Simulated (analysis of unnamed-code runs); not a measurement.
# Polaron hop: electron on Ti in TiO₂

In TiO₂ (P4₂/mnm) one electron was added, which traps itself on a Ti atom with the lattice distorted round it. The picture follows the energy (PBEsol+U, 96 atoms) while all atoms move in a straight line from the structure with the electron on one atom to that with it on another, 3.6 Å away, keeping the lowest state found at each point.

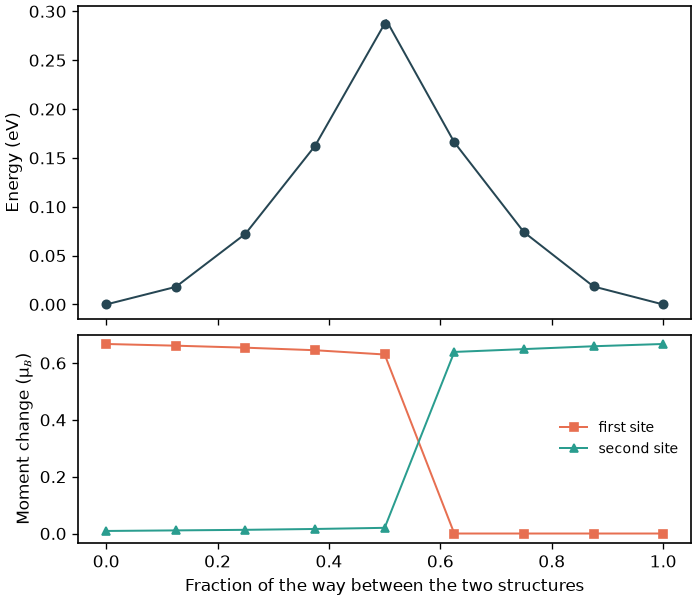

The energy rises to about 0.29 eV, where the state with the electron on the first atom crosses that with it on the second, 0.50 of the way along, and both ends are alike. At the start the electron sits on the first Ti atom, whose moment differs from that in the host by 0.67 μB; at the end it sits on the second. The straight line between the structures isn't the lowest path, and only a few of its points were run, so this is a rough figure for the barrier. Both the trapping and the barrier depend on the U that was chosen.

Unless a measurement is named, the values are calculated.

Wall times in the study that this comes from, which may hold more runs than are used here (TiO2, 96 atoms, k-mesh 1×1×1, cutoff 420 eV), all on 1 × NVIDIA GB200 (shared by up to 2 runs) with 32 threads of Arm Neoverse V2, shared host:

| run | level | charge | runs | wall time |
| --- | --- | --- | --- | --- |
| relaxation of atoms | PBEsol+U | 0 | 1 | 5 s |
| relaxation of atoms | PBEsol+U, spin-polarised | -1 | 2 | 9.1 to 9.2 s each |
| SCF, from a saved state | PBEsol+U, spin-polarised | -1 | 10 | 2.4 to 3.2 s each |
| SCF | PBEsol+U, spin-polarised | -1 | 1 | 3 s |

Each time is that of one step. Some steps read the files of earlier runs, which need not all be listed here.
